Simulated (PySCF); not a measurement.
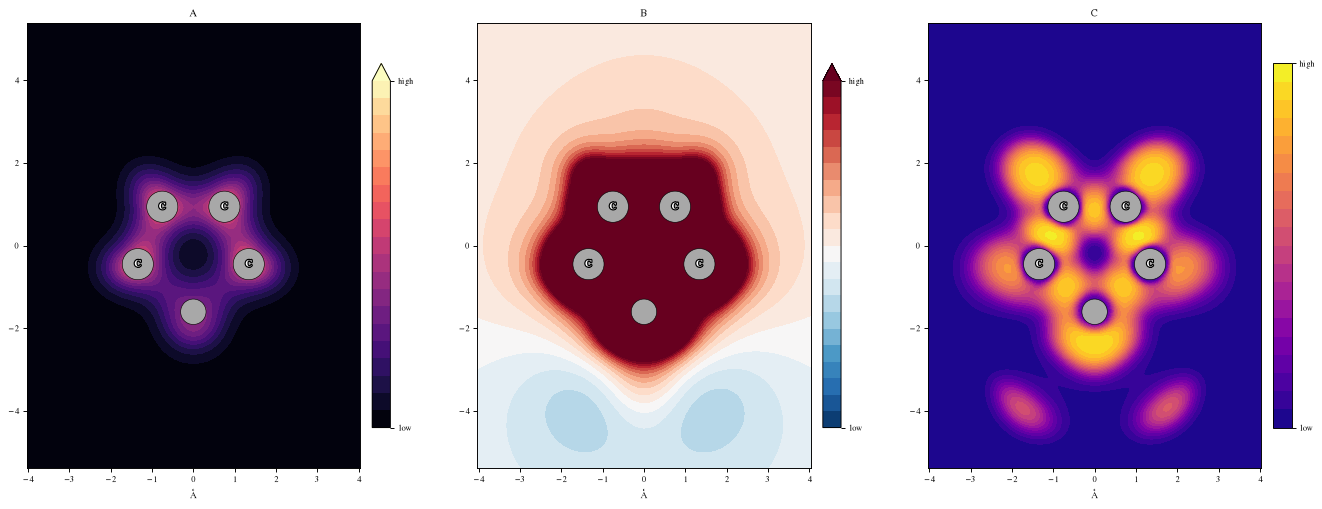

C$_{5}$H$_{11}$AlS: 3 fields on the plane of atoms C3, C4 and C6, with unlabelled colour scales. Grey discs cover the atomic cores.

Geometry: GFN2-xTB.

All numbers below come from PBE0/def2-SVPD, SCF density, gas phase in PySCF.

> Which field does each panel show? The fields are: electron density, electron localisation function and electrostatic potential.

Panel A: electron density. Panel B: electrostatic potential (strongly positive close to the atoms, with negative regions outside electron-rich atoms). Panel C: electron localisation function. From the grid: C–C (1.51 Å): ρ is about 1.7 e/Å³ halfway; the ELF peaks at about 0.95 between the atoms (a shared electron pair).

Time and hardware: the TDDFT PBE0/def2-SVPD run behind this (18 atoms in its input) took 1.7 min (wall time) on one thread of Arm Neoverse N1, with a peak memory of 0.96 GiB. The host was shared with other jobs.
